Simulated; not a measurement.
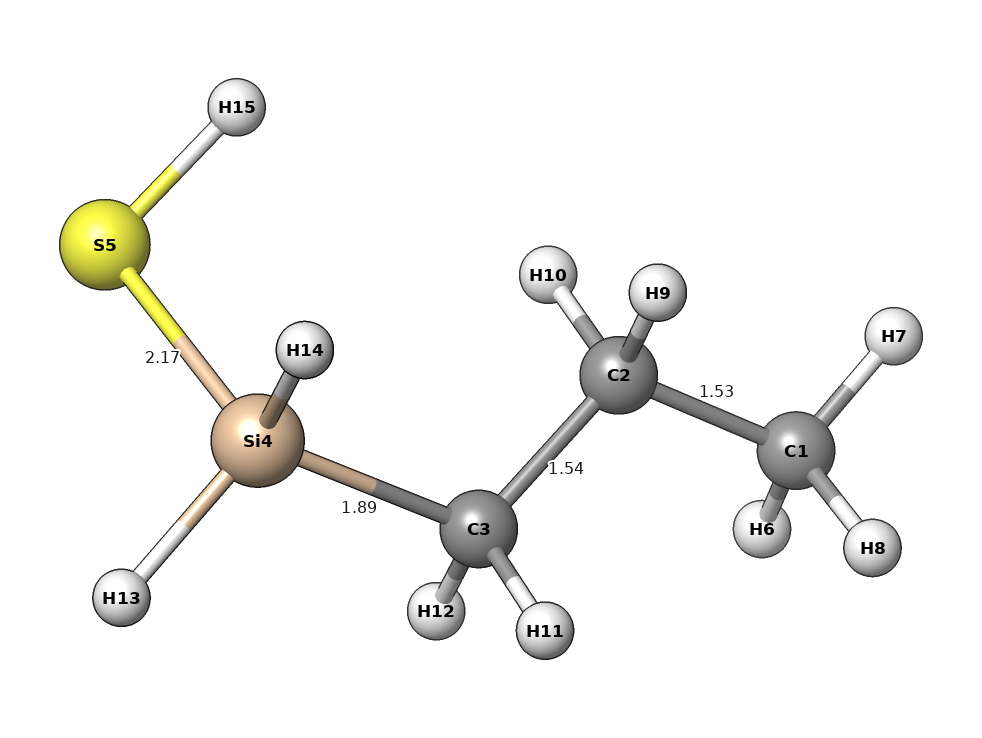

The numbers beside the sticks are distances in Å. Sticks don't show bond order. The geometry was computed by an optimisation with PBE-D4/def2-SVP. No frequency run is at hand to confirm it as a minimum.

**Which of the marked bonds are single, double, triple or aromatic?**

C1–C2 single; C2–C3 single; C3–Si4 single; Si4–S5 single.

**Give the structure as SMILES.**

CCC[SiH2]S

Run time: the run behind this (15 atoms in its input) took 22 s of wall time on 2 threads of AMD EPYC 7R13. The host was shared with other jobs. The program was a development build.
